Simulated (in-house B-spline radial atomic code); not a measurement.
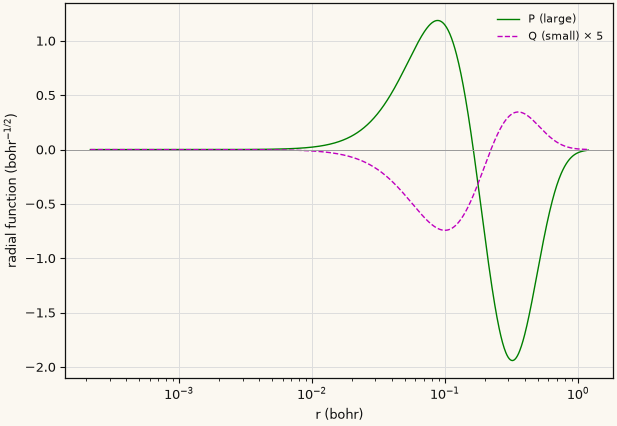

System: the neptunium ion Np³⁵⁺, configuration [Kr] 4d10 4f12 (4f5/2: 4, 4f7/2: 8). Theory: Dirac-Hartree-Fock, average of configuration, Fermi nucleus, basis-set limit (computed with an in-house B-spline radial code).

```
Z = 93
electrons = 58.0
configuration = 1s2 2s2 2p6 3s2 3p6 3d10 4s2 4p6 4d10 4f-4 4f+8
hamiltonian = dirac
method = hf
spin_polarised = False
nucleus = fermi
rms_radius = 5.743554869145866
mass_number = 237
atomic_mass = 237.04817164
speed_of_light = 137.035999084
```

The plot shows the large and small radial components of one occupied spinor.

**Which spinor (n, l, j) is it?**

It is 4d5/2. The spinor has κ = −3: the large component has l = 2 and 1 radial node (r = 0.164 bohr), the small one has l = 3. The small component carries 0.31 % of the norm; ⟨r⟩ = 0.342 bohr and the eigenvalue is −1861 eV. The nodes of P give n − l − 1 and its extent picks the shell; Q has as many nodes as P for κ < 0 and one more for κ > 0.

Timing: a run of the calculation behind this took 0.72 s of wall time on one thread (processor not recorded).
